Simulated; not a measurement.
# H8O2Si3: molecular dynamics

Purpose: to follow the molecule's vibrations and see whether its bonds hold. The start is relaxed first. Runs: 150 steps of 0.5 fs at constant energy (fourth-order Milne integrator), with velocities drawn for 1500 K; 150 steps of 1 fs under a Nosé-Hoover thermostat at 1000 K. SMILES of the start: [SiH3]O[SiH2]O[SiH3].

All numbers below are computed with an electronic-structure code (RKS B3LYP-D4/6-31G).

## Step 1: The system as given

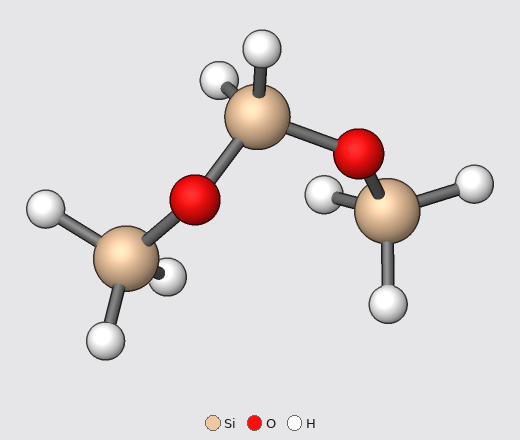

Start, viewed from a chosen angle; silicon light orange, oxygen red, hydrogen white.

Structure file:

```xyz
13

Si    0.0000    0.0000    0.0000
O     0.0000    0.0000    1.6800
Si   -1.3147   -0.4067    2.6436
H    -2.2390   -1.2403    1.8804
H    -0.8506   -1.1432    3.8157
H    -1.9987    0.8095    3.0733
H     1.3768    0.0000   -0.4862
O    -0.7913    1.3709   -0.5594
Si   -2.4002    1.4263   -1.0396
H    -3.2124    0.6421   -0.1138
H    -2.8620    2.8114   -1.0378
H    -2.5267    0.8736   -2.3850
H    -0.6877   -1.1914   -0.4862
```

## Step 2: Relaxing the start

File input.yaml:

```yaml
crystal:
  periodic: [false, false, false]
  atoms:
    - { symbol: Si, position_ang: [0.0, 0.0, 0.0] }
    - { symbol: O, position_ang: [0.0, 0.0, 1.68] }
    - { symbol: Si, position_ang: [-1.3147, -0.4067, 2.6436] }
    - { symbol: H, position_ang: [-2.239, -1.2403, 1.8804] }
    - { symbol: H, position_ang: [-0.8506, -1.1432, 3.8157] }
    - { symbol: H, position_ang: [-1.9987, 0.8095, 3.0733] }
    - { symbol: H, position_ang: [1.3768, 0.0, -0.4862] }
    - { symbol: O, position_ang: [-0.7913, 1.3709, -0.5594] }
    - { symbol: Si, position_ang: [-2.4002, 1.4263, -1.0396] }
    - { symbol: H, position_ang: [-3.2124, 0.6421, -0.1138] }
    - { symbol: H, position_ang: [-2.862, 2.8114, -1.0378] }
    - { symbol: H, position_ang: [-2.5267, 0.8736, -2.385] }
    - { symbol: H, position_ang: [-0.6877, -1.1914, -0.4862] }
basis:
  gaussian: { orbitals: "6-31G" }
hamiltonian:
  xc: b3lyp
  dispersion: d4
relax:
  f_tol: 0.02
  max_steps: 40
```

On the command line:

```
dft run input.yaml --threads 1 --pin off --max-ram 2048MiB --backend cpu --events-out ev --progress --plain --runs-dir out
```

The log of the run, cut to the lines that bear on the results:

```text
Warning: RAYON_NUM_THREADS=1 ignored (pool sized by the plan → 1); use --threads N
[...]
Functional definition: B3LYP
[...]
898 factors; integrals over basis functions are off by at most 1.5e-4 eV
[...]
mean field -27855.73117332 eV, -1023.6792393267 hartree, gradient 3.1e-5 eV, S^2 0.000000; 0 other end points of the search recorded, 0 dependent functions left out
[...]
reference -27855.73148334 eV, -1023.6792507197 hartree; 33, 33 occupied and 40, 40 virtual orbitals, 898 factors
relax step   1: F+E_penalty+E_count = -27856.26161569 eV  Δ(F+E_penalty+E_count) = +0.000e0 eV  max|allowed force component| = 1.675e0 eV/Å  Δτ_max = 0.0000 Å  (25 SCF iters, accepted)
[...]
relax step   4: F+E_penalty+E_count = -27856.80646027 eV  Δ(F+E_penalty+E_count) = -8.294e-2 eV  max|allowed force component| = 1.632e-1 eV/Å  Δτ_max = 0.2000 Å  (27 SCF iters, accepted)
[...]
relax step   7: F+E_penalty+E_count = -27856.88383883 eV  Δ(F+E_penalty+E_count) = -4.568e-3 eV  max|allowed force component| = 1.343e-1 eV/Å  Δτ_max = 0.1089 Å  (28 SCF iters, accepted)
[...]
relax step  10: F+E_penalty+E_count = -27856.89380077 eV  Δ(F+E_penalty+E_count) = -3.383e-3 eV  max|allowed force component| = 9.066e-3 eV/Å  Δτ_max = 0.0615 Å  (29 SCF iters, accepted)
[...]
relax step  13: F+E_penalty+E_count = -27856.89474794 eV  Δ(F+E_penalty+E_count) = +2.699e-4 eV  max|allowed force component| = 4.184e-2 eV/Å  Δτ_max = 0.0647 Å  (29 SCF iters, rejected (line search))
[...]
898 factors; integrals over basis functions are off by at most 1.7e-4 eV
mean field -27856.42645153 eV, -1023.7047903298 hartree, gradient 4.7e-6 eV, S^2 0.000000; 1 other end points of the search recorded, 0 dependent functions left out
[...]
reference -27856.42678309 eV, -1023.7048025143 hartree; 33, 33 occupied and 40, 40 virtual orbitals, 898 factors
Total energy: -27856.89564641 eV, -1023.7220329234 hartree
Atom 0 at     0.043147    -0.148656    -0.085667 Å, force     0.004271    -0.009756    -0.013857 eV/Å
Atom 1 at    -0.428456    -0.470587     1.497222 Å, force    -0.005352     0.009797    -0.002214 eV/Å
Atom 2 at    -1.318371    -0.571911     2.935654 Å, force     0.002826    -0.001925     0.002344 eV/Å
Atom 3 at    -2.481971    -1.510174     2.766654 Å, force     0.004879     0.000154     0.000132 eV/Å
Atom 4 at    -0.423199    -1.081397     4.026782 Å, force    -0.002111    -0.001451    -0.002668 eV/Å
Atom 5 at    -1.845918     0.784004     3.319606 Å, force    -0.001465     0.000175    -0.001987 eV/Å
Atom 6 at     1.273591     0.707949    -0.045133 Å, force    -0.009457    -0.004607     0.000825 eV/Å
Atom 7 at    -1.157347     0.682040    -0.922523 Å, force    -0.006496     0.003971     0.016063 eV/Å
Atom 8 at    -2.547925     1.556609    -1.336347 Å, force     0.007362    -0.000501    -0.002610 eV/Å
Atom 9 at    -3.688564     1.180491    -0.429084 Å, force     0.004282    -0.000787    -0.002144 eV/Å
Atom 10 at    -2.291660     3.032456    -1.202804 Å, force     0.002115    -0.005469    -0.001836 eV/Å
Atom 11 at    -2.921620     1.245414    -2.756347 Å, force    -0.000923     0.000757     0.003262 eV/Å
Atom 12 at     0.281795    -1.454037    -0.783014 Å, force     0.000069     0.009642     0.004690 eV/Å
Dipole moment:    -0.165182     0.065916     0.072999 e Å
```

Wall time 81 s (1 thread of Arm Neoverse V2, shared host); peak memory 0.13 GiB.

Step by step:

| step | energy from step 1 (eV) | largest force component (eV/Å) |
| --- | --- | --- |
| 1 | 0.0000 | 1.6747 |
| 2 | -0.3516 | 0.5557 |
| 3 | -0.4619 | 0.3086 |
| 4 | -0.5448 | 0.1632 |
| 5 | -0.5906 | 0.2005 |
| 6 | -0.6177 | 0.0818 |
| 7 | -0.6222 | 0.1343 |
| 8x | -0.6216 | 0.2310 |
| 9 | -0.6288 | 0.0603 |
| 10 | -0.6322 | 0.0091 |
| 11x | -0.6300 | 0.1087 |
| 12 | -0.6334 | 0.0483 |
| 13x | -0.6331 | 0.0418 |
| 14 | -0.6337 | 0.0161 |

Step 1 is the start. 3 steps were tried and not accepted (marked x).

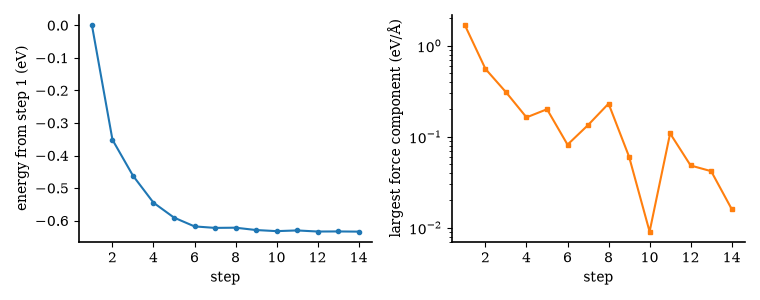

How energy and force went from step to step.

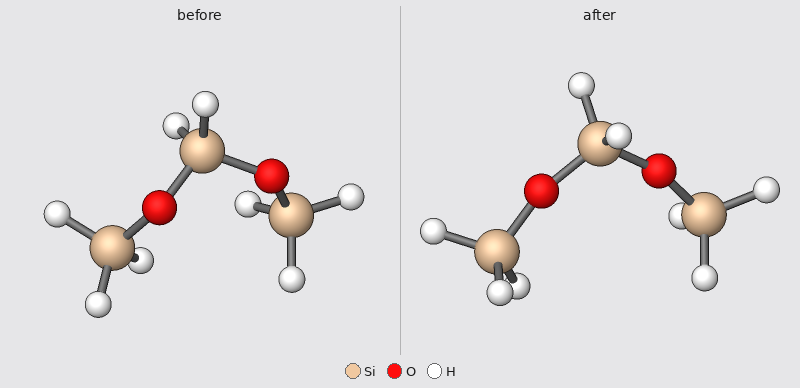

The structure before (left) and after (right), drawn at the same scale.

After: Bond lengths: Si1–O2 1.683 Å, O2–Si3 1.694 Å, Si3–H4 1.504 Å, Si3–H5 1.500 Å, Si3–H6 1.505 Å, Si1–H7 1.500 Å, Si1–O8 1.683 Å, O8–Si9 1.694 Å, Si9–H10 1.505 Å, Si9–H11 1.504 Å, Si9–H12 1.501 Å, Si1–H13 1.499 Å. Angles (14 of 20 angles, heavy atoms first): Si1–O2–Si3 163.2°, O2–Si1–O8 111.2°, Si1–O8–Si9 164.1°, O2–Si1–H7 108.3°, O2–Si1–H13 108.4°, H7–Si1–O8 108.5°, O8–Si1–H13 108.2°, O2–Si3–H4 110.4°, O2–Si3–H5 108.9°, O2–Si3–H6 110.3°, O8–Si9–H10 110.2°, O8–Si9–H11 110.2°, O8–Si9–H12 109.2°, H7–Si1–H13 112.3°.

## Step 3: Run 1

150 steps of 0.5 fs at constant energy (fourth-order milne integrator), with velocities drawn for 1500 K, from the relaxed start.

File input.yaml:

```yaml
crystal:
  periodic: [false, false, false]
  atoms:
    - { symbol: Si, position_ang: [0.043147, -0.148656, -0.085667] }
    - { symbol: O, position_ang: [-0.428456, -0.470587, 1.497222] }
    - { symbol: Si, position_ang: [-1.318371, -0.571911, 2.935654] }
    - { symbol: H, position_ang: [-2.481971, -1.510174, 2.766654] }
    - { symbol: H, position_ang: [-0.423199, -1.081397, 4.026782] }
    - { symbol: H, position_ang: [-1.845918, 0.784004, 3.319606] }
    - { symbol: H, position_ang: [1.273591, 0.707949, -0.045133] }
    - { symbol: O, position_ang: [-1.157347, 0.68204, -0.922523] }
    - { symbol: Si, position_ang: [-2.547925, 1.556609, -1.336347] }
    - { symbol: H, position_ang: [-3.688564, 1.180491, -0.429084] }
    - { symbol: H, position_ang: [-2.29166, 3.032456, -1.202804] }
    - { symbol: H, position_ang: [-2.92162, 1.245414, -2.756347] }
    - { symbol: H, position_ang: [0.281795, -1.454037, -0.783014] }
basis:
  gaussian: { orbitals: "6-31G" }
hamiltonian:
  xc: b3lyp
  dispersion: d4
md:
  timestep: 0.5
  n_steps: 150
  ensemble: nve_milne
  temperature: 1500.0
  initial_velocities: maxwell_boltzmann
  seed: 627455
```

On the command line:

```
dft run input.yaml --threads 1 --pin off --max-ram 2048MiB --backend cpu --events-out ev --progress --plain --runs-dir out
```

The log of the run, cut to the lines that bear on the results:

```text
Warning: RAYON_NUM_THREADS=1 ignored (pool sized by the plan → 1); use --threads N
[...]
[... 1 set-up line as earlier in the session ...]
[...]
896 factors; integrals over basis functions are off by at most 1.7e-4 eV
[...]
mean field -27856.42646485 eV, -1023.7047908191 hartree, gradient 1.8e-5 eV, S^2 0.000000; 0 other end points of the search recorded, 0 dependent functions left out
[...]
reference -27856.42679629 eV, -1023.7048029995 hartree; 33, 33 occupied and 40, 40 virtual orbitals, 896 factors
md step     0: t =     0.00 fs  T =  1500.0 K  F+E_penalty+E_count = -27856.89532819 eV  E_kin = 2.132790 eV  conserved = -27854.76253821 eV  (25 SCF iters)
[...]
md step    18: t =     9.00 fs  T =   869.9 K  F+E_penalty+E_count = -27855.99955878 eV  E_kin = 1.236849 eV  conserved = -27854.76271027 eV  (27 SCF iters, 3 dispersion substeps)
[...]
md step    36: t =    18.00 fs  T =  1065.8 K  F+E_penalty+E_count = -27856.27809826 eV  E_kin = 1.515374 eV  conserved = -27854.76272399 eV  (31 SCF iters, 3 dispersion substeps)
[...]
md step    54: t =    27.00 fs  T =   645.2 K  F+E_penalty+E_count = -27855.68011790 eV  E_kin = 0.917347 eV  conserved = -27854.76277073 eV  (29 SCF iters, 3 dispersion substeps)
[...]
md step    72: t =    36.00 fs  T =   678.4 K  F+E_penalty+E_count = -27855.72745546 eV  E_kin = 0.964634 eV  conserved = -27854.76282169 eV  (30 SCF iters, 3 dispersion substeps)
md step    73: t =    36.50 fs  T =   639.1 K  F+E_penalty+E_count = -27855.67150326 eV  E_kin = 0.908689 eV  conserved = -27854.76281391 eV  (25 SCF iters, 3 dispersion substeps)
md step    74: t =    37.00 fs  T =   619.4 K  F+E_penalty+E_count = -27855.64356700 eV  E_kin = 0.880756 eV  conserved = -27854.76281122 eV  (23 SCF iters, 3 dispersion substeps)
```

## Step 4: The output, continued: dynamics from the start

Output, continued, cut to the lines that bear on the results:

```text
md step    75: t =    37.50 fs  T =   620.2 K  F+E_penalty+E_count = -27855.64460013 eV  E_kin = 0.881781 eV  conserved = -27854.76281882 eV  (24 SCF iters, 3 dispersion substeps)
[...]
md step    94: t =    47.00 fs  T =   920.3 K  F+E_penalty+E_count = -27856.07131834 eV  E_kin = 1.308556 eV  conserved = -27854.76276254 eV  (29 SCF iters, 3 dispersion substeps)
[...]
md step   113: t =    56.50 fs  T =   895.0 K  F+E_penalty+E_count = -27856.03530903 eV  E_kin = 1.272579 eV  conserved = -27854.76272989 eV  (30 SCF iters, 3 dispersion substeps)
[...]
md step   132: t =    66.00 fs  T =   872.1 K  F+E_penalty+E_count = -27856.00271496 eV  E_kin = 1.239981 eV  conserved = -27854.76273441 eV  (30 SCF iters, 3 dispersion substeps)
[...]
Atom 3 at    -2.349613    -1.313672     3.120176 Å, force    -0.061073    -0.505855    -0.083199 eV/Å
Atom 4 at    -0.473013    -0.090899     3.806041 Å, force     1.135983     0.145852     0.894302 eV/Å
Atom 5 at    -2.195452     0.939603     2.603303 Å, force     0.462977    -0.154083    -0.480383 eV/Å
Atom 6 at     0.656354     1.370118     0.364656 Å, force     0.070297     0.064966     0.256598 eV/Å
Atom 7 at    -1.323489     0.155587    -0.867719 Å, force    -2.214485     2.474784    -1.442735 eV/Å
Atom 8 at    -2.451772     1.544898    -1.085466 Å, force     0.850162    -2.176663     1.333330 eV/Å
Atom 9 at    -3.668261     0.982775    -1.588359 Å, force    -1.074619    -0.499584    -0.546468 eV/Å
Atom 10 at    -2.781209     2.198098     0.213701 Å, force     0.159449     0.129109     0.237537 eV/Å
Atom 11 at    -1.917446     2.488451    -1.995333 Å, force     0.743821     1.191292    -1.093333 eV/Å
Atom 12 at     0.998554    -0.695803    -0.918659 Å, force     0.575704    -0.446993     0.118712 eV/Å
Dipole moment:     0.090756     0.562295     0.058792 e Å
```

Run time: 14 min. Hardware: 1 thread of Arm Neoverse V2, shared host; peak memory 0.14 GiB.

## Step 5: Frames and traces

The trajectory, every 6 steps (energies from step 0):

| time (fs) | T (K) | potential energy change (meV/atom) | total energy change (meV/atom) |
| --- | --- | --- | --- |
| 0.0 | 1500 | 0.0 | 0.00 |
| 3.0 | 967 | 58.2 | -0.02 |
| 6.0 | 623 | 95.9 | -0.02 |
| 9.0 | 870 | 68.9 | -0.01 |
| 12.0 | 643 | 93.7 | -0.02 |
| 15.0 | 1155 | 37.7 | -0.02 |
| 18.0 | 1066 | 47.5 | -0.01 |
| 21.0 | 585 | 100.1 | -0.02 |
| 24.0 | 741 | 83.0 | -0.01 |
| 27.0 | 645 | 93.5 | -0.02 |
| 30.0 | 600 | 98.5 | -0.02 |
| 33.0 | 1058 | 48.4 | -0.01 |
| 36.0 | 678 | 89.8 | -0.02 |
| 39.0 | 723 | 84.9 | -0.02 |
| 42.0 | 889 | 66.8 | -0.02 |
| 45.0 | 567 | 102.1 | -0.02 |
| 48.0 | 1099 | 43.9 | -0.02 |
| 51.0 | 930 | 62.4 | -0.02 |
| 54.0 | 740 | 83.1 | -0.02 |
| 57.0 | 918 | 63.7 | -0.01 |
| 60.0 | 611 | 97.2 | -0.02 |
| 63.0 | 663 | 91.5 | -0.02 |
| 66.0 | 872 | 68.7 | -0.02 |
| 69.0 | 602 | 98.2 | -0.02 |
| 72.0 | 788 | 77.9 | -0.02 |
| 75.0 | 839 | 72.3 | -0.02 |

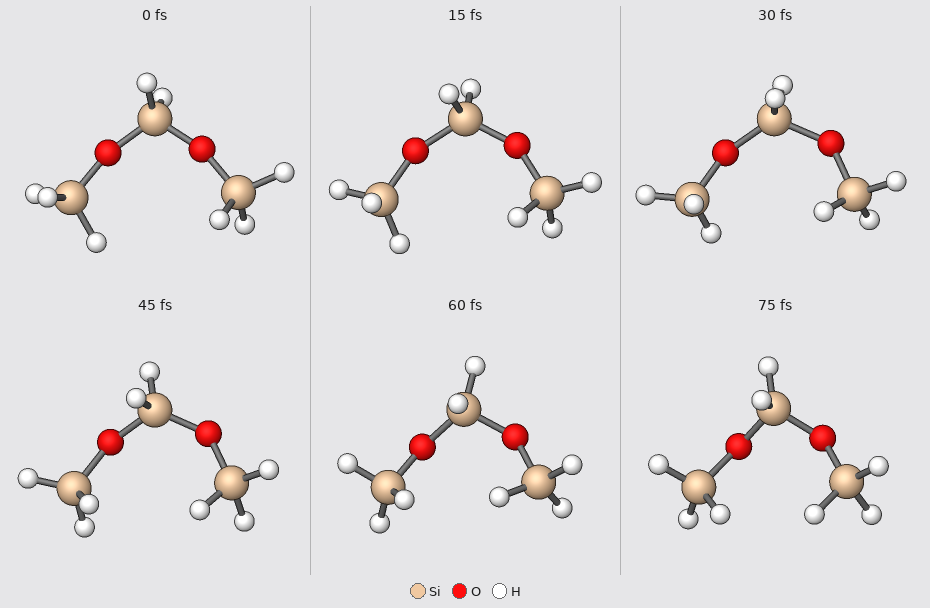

Six frames of the run, seen from a chosen angle. Sticks join atoms within a bonding distance in each frame.

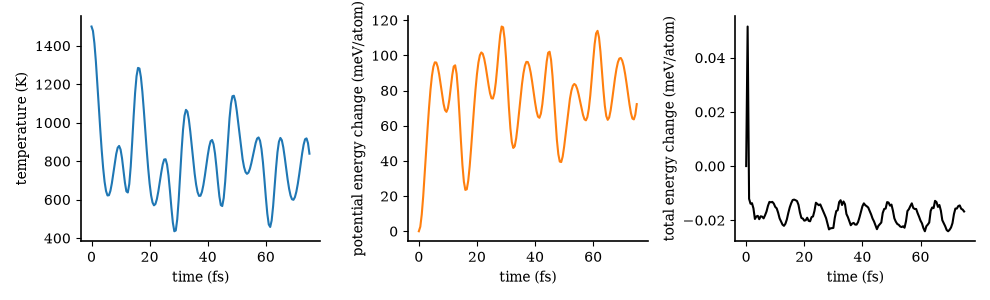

Time series of the run, each on its own scale.

## Step 6: Snapshots as a file

Extended XYZ, with forces in eV/Å:

```xyz
13
time_fs=9.5 T=879 dE=0.8824
Si    0.043   -0.142   -0.052    0.732    1.164   -1.401
O    -0.362   -0.582    1.508   -0.309   -0.173    0.820
Si   -1.319   -0.546    2.932   -1.419    0.860   -0.455
H    -2.642   -1.257    2.834    0.393   -0.866   -0.234
H    -0.614   -0.862    4.179    0.527   -0.267    0.179
H    -2.054    0.768    3.099    0.714    0.412   -0.029
H     0.993    1.024   -0.246    0.570   -0.455    0.942
O    -1.109    0.614   -1.016   -3.295    0.982   -0.272
Si   -2.584    1.580   -1.317    1.546   -0.413    0.712
H    -3.827    1.324   -0.492    0.126   -0.724   -0.179
H    -2.395    2.997   -0.854    0.407    0.157   -0.253
H    -2.784    1.492   -2.785   -0.199   -0.021   -0.131
H     0.441   -1.283   -0.899    0.208   -0.655    0.299
13
time_fs=19.0 T=858 dE=0.9128
Si    0.060   -0.112   -0.056    0.035    0.007   -0.094
O    -0.310   -0.698    1.549   -0.389    0.442   -0.774
Si   -1.350   -0.504    2.921    0.200    0.913    0.053
H    -2.483   -1.530    2.767    0.236    0.514    0.218
H    -0.567   -0.755    4.273   -0.548    0.193   -1.031
H    -1.829    1.056    2.832    0.172   -1.524    0.331
H     1.070    1.028    0.192   -0.440   -0.411   -0.263
O    -1.200    0.583   -1.112    1.030   -1.051    1.556
Si   -2.576    1.595   -1.281   -1.051    0.035   -1.254
H    -3.962    0.937   -0.656    1.525    0.707   -0.583
H    -2.257    2.970   -0.661   -0.295   -0.492   -0.111
H    -2.756    1.795   -2.915    0.055   -0.210    1.821
H     0.684   -1.374   -0.720   -0.531    0.878    0.131
13
time_fs=28.0 T=480 dE=1.4501
Si    0.067   -0.076   -0.059   -1.926   -0.261    1.378
O    -0.281   -0.788    1.556   -0.761    0.890   -1.189
Si   -1.372   -0.455    2.897    1.681   -2.221   -1.811
H    -2.298   -1.601    2.823   -0.945    0.136    0.151
H    -0.616   -0.626    4.095    0.721   -0.119    1.359
H    -1.697    0.905    2.800   -1.240    1.980   -0.047
H     1.023    0.907    0.476    0.222    1.013   -0.556
O    -1.252    0.512   -1.135    2.413   -0.863    1.585
Si   -2.567    1.606   -1.262    2.131   -0.233    1.507
H    -3.640    0.804   -0.891   -2.182   -0.915    0.995
H    -2.257    2.821   -0.488   -0.196    0.427    0.505
H    -2.776    1.986   -2.564   -0.267    0.821   -2.847
H     0.716   -1.220   -0.635    0.349   -0.655   -1.030
13
time_fs=37.5 T=620 dE=1.2507
Si    0.045   -0.054   -0.033    1.438   -0.278   -0.203
O    -0.291   -0.835    1.507   -0.818    1.012   -0.472
Si   -1.355   -0.432    2.844   -0.748    0.836    0.996
H    -2.558   -1.400    2.985    0.676    0.288   -0.280
H    -0.550   -0.478    4.188   -0.364    0.017   -0.931
H    -2.103    1.079    2.792    1.047   -1.570   -0.231
H     0.899    1.233    0.301   -0.587   -0.824   -0.114
O    -1.210    0.406   -1.084   -1.551    1.646   -0.048
Si   -2.541    1.609   -1.236   -1.115   -1.267    0.026
H    -3.873    0.661   -0.839    1.421    1.281   -0.627
H    -2.438    2.704   -0.135    0.130   -0.459   -0.615
H    -2.768    2.328   -2.724    0.550   -1.009    1.683
H     0.743   -1.062   -0.962   -0.079    0.326    0.816
13
time_fs=47.0 T=920 dE=0.8240
Si    0.044   -0.042   -0.009    0.423   -0.402   -1.649
O    -0.344   -0.832    1.434   -0.495    0.198    0.660
Si   -1.346   -0.405    2.800    0.857   -1.280    0.144
H    -2.567   -1.208    2.993   -0.004   -1.018    0.050
H    -0.495   -0.329    4.028    0.004   -0.081   -0.044
H    -2.052    0.788    2.568   -0.475    2.231   -0.453
H     0.586    1.306    0.132    0.748    0.640    0.846
O    -1.234    0.373   -1.029   -1.973    0.781   -0.428
Si   -2.517    1.573   -1.195    2.022   -0.729    0.877
H    -3.795    0.992   -1.054   -1.646   -1.052   -0.154
H    -2.502    2.469   -0.013    0.329    0.505    0.246
H    -2.401    2.314   -2.439    0.188    0.358   -0.732
H     0.887   -0.887   -0.930    0.022   -0.151    0.636
13
time_fs=56.0 T=862 dE=0.9073
Si    0.059   -0.024   -0.018   -0.643    1.447    0.196
O    -0.418   -0.817    1.389    0.159   -0.451   -0.083
Si   -1.340   -0.385    2.755   -0.858    1.086   -0.807
H    -2.375   -1.487    2.968    0.137    0.568    0.074
H    -0.415   -0.250    3.901    0.044    0.070    0.437
H    -1.891    1.090    2.264    0.162   -1.482    0.955
H     0.591    1.376    0.437   -0.149   -0.709   -0.420
O    -1.331    0.371   -0.992    2.791   -2.569    0.922
Si   -2.474    1.522   -1.137   -2.500    2.360   -1.477
H    -4.002    0.980   -1.370    1.617    0.446    0.364
H    -2.371    2.445    0.078   -0.302   -0.162   -0.237
H    -2.029    2.351   -2.406   -0.583   -0.391    0.775
H     1.089   -0.898   -0.578    0.122   -0.213   -0.699
13
time_fs=65.5 T=909 dE=0.8402
Si    0.065    0.014   -0.032    1.476   -1.433    0.966
O    -0.487   -0.824    1.337    0.577   -0.387   -0.417
Si   -1.341   -0.354    2.701    0.734    0.069    1.838
H    -2.196   -1.544    3.036   -0.427    0.450    0.040
H    -0.388   -0.141    3.946   -0.591   -0.166   -0.794
H    -1.860    1.044    2.421   -0.506   -0.313    0.147
H     0.635    1.258    0.580    0.013    0.466   -0.466
O    -1.327    0.265   -0.916   -0.162    0.088   -0.541
Si   -2.468    1.520   -1.097    0.328    1.211   -1.718
H    -3.810    1.000   -1.631    0.506    0.154    0.557
H    -2.449    2.394    0.143   -0.378   -0.299   -0.082
H    -1.829    2.430   -2.233   -0.679   -0.508    0.746
H     1.199   -0.901   -0.563   -0.891    0.667   -0.276
13
time_fs=75.0 T=839 dE=0.9397
Si    0.100    0.029   -0.017    0.357   -0.261   -0.521
O    -0.524   -0.852    1.274    0.670   -0.022    1.314
Si   -1.335   -0.328    2.687   -1.675    0.060    0.012
H    -2.350   -1.314    3.120   -0.061   -0.506   -0.083
H    -0.473   -0.091    3.806    1.136    0.146    0.894
H    -2.196    0.940    2.603    0.463   -0.154   -0.480
H     0.656    1.370    0.365    0.070    0.065    0.257
O    -1.323    0.156   -0.868   -2.215    2.475   -1.443
Si   -2.452    1.545   -1.085    0.850   -2.177    1.333
H    -3.668    0.983   -1.588   -1.075   -0.500   -0.546
H    -2.781    2.198    0.214    0.159    0.129    0.237
H    -1.917    2.489   -1.995    0.744    1.191   -1.093
H     0.999   -0.696   -0.919    0.576   -0.447    0.119
```

Reading of run 1. The temperature starts at 1500 K and averages 787 K in the second half, where it ranges from 458 to 1140 K. About half is expected from a start at a minimum: kinetic energy passes into potential energy until both shares match. The total energy strays from its start by at most 0.05 meV/atom, under 0.1 % of the mean kinetic energy, which is good for a step of 0.5 fs. The bonds all hold.

(Continued in part 2 of 2.)
